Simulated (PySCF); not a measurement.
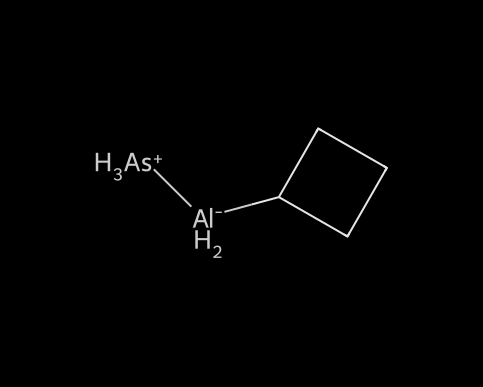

Skeletal drawing of a molecule.

> Give its SMILES.

[AsH3+][AlH2-][CH]1CCC1

> Give the formula, hydrogens included.

C4H12AlAs.

> An optimisation with GFN2-xTB gave a structure of which point group?

C1. Other conformers may differ.

The parts below concern this one geometry. Atoms keep their numbers from picture to picture. The geometry was computed by an optimisation with GFN2-xTB. No frequency run is at hand to confirm it as a minimum.

## Shape

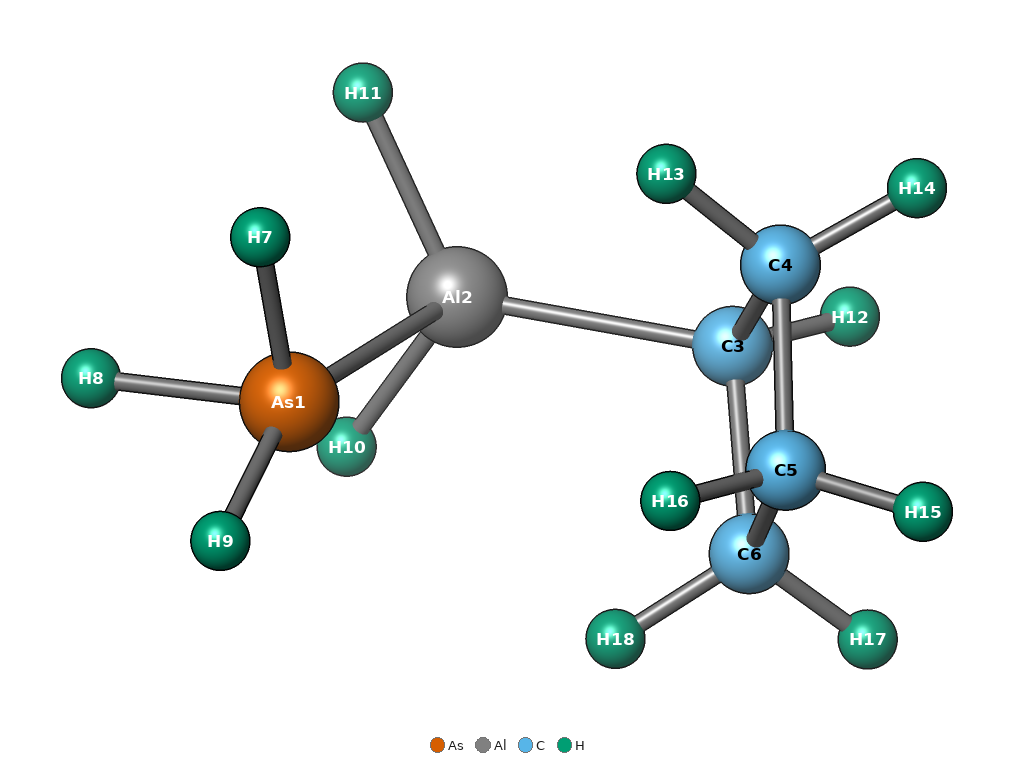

Atoms carry their numbers in the input. No frequency run is at hand to confirm it as a minimum.

> Which bond is the longest?

As1–Al2, 2.616 Å.

> What is the dihedral angle C4–C3–C6–C5?

3° in size, that is syn (eclipsed).

## NMR shielding

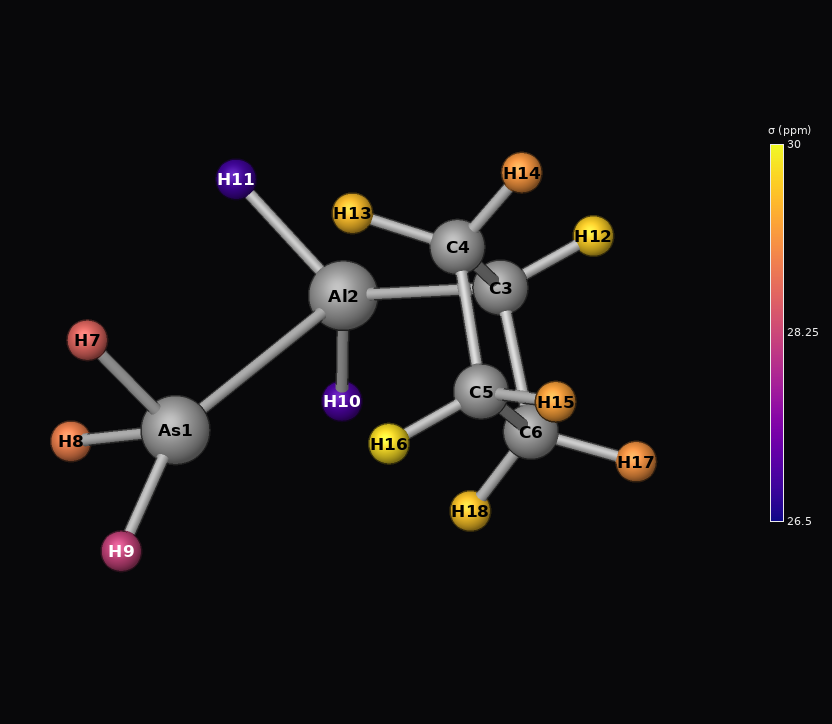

Atoms are coloured by their isotropic NMR shieldings (H only, the others grey). No frequency run is at hand to confirm it as a minimum. Level of theory: GIAO PBE0/pcSseg-1 NMR shielding, non-relativistic, gas phase (PySCF 2.14.0).

> Which H atom is the most shielded (lowest chemical shift)?

H16 (29.78 ppm).

> Which H atom is the least shielded (highest chemical shift)?

H11 (26.85 ppm).

> How wide is the range of H shifts?

2.93 ppm.

Give the isotropic NMR shieldings of the H atoms atom by atom.

```csv
atom,σ (ppm)
H7,28.63
H8,28.93
H9,28.21
H10,26.95
H11,26.85
H12,29.64
H13,29.51
H14,29.15
H15,29.24
H16,29.78
H17,29.12
H18,29.57
```

## Electronic properties

No frequency run is at hand to confirm it as a minimum. Method: PBE0/pcSseg-1, gas phase (PySCF 2.14.0).

What does the calculation give?

- dipole moment: 2.73 D
- HOMO energy (Kohn–Sham orbital): −6.72 eV
- LUMO energy (Kohn–Sham orbital): −0.98 eV
- HOMO–LUMO gap: 5.74 eV

## Ring current

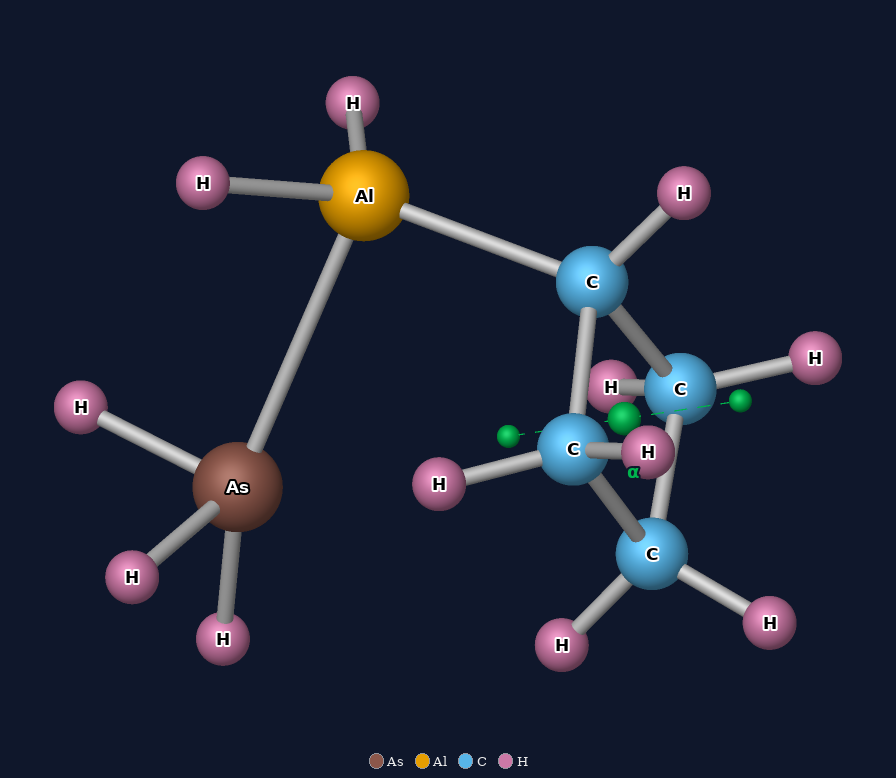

The small points mark where nucleus-independent chemical shifts (NICS) were computed: at the centre of each lettered ring and 1 Å above and below it. No frequency run is at hand to confirm it as a minimum. Properties computed with GIAO PBE0/pcSseg-1 NMR shielding, non-relativistic, gas phase (PySCF 2.14.0).

Give NICS(0), NICS(1) and the out-of-plane component NICS(1)zz for each ring (means of the two sides).

| ring | members | NICS(0) | NICS(1) | NICS(1)zz |
| --- | --- | --- | --- | --- |
| α | C4 | 2.3 | 0.6 | 1.7 |

Values in ppm.

The geometry is semi-empirical. Around Al, As such bond lengths and angles can be off by a tenth of an ångström or more and by several degrees, and values that hang on the shape move with them.

Timing: the PBE0/pcSseg-1 NMR shielding run behind this (18 atoms in its input) took 51 s of wall time on one thread (processor not recorded).
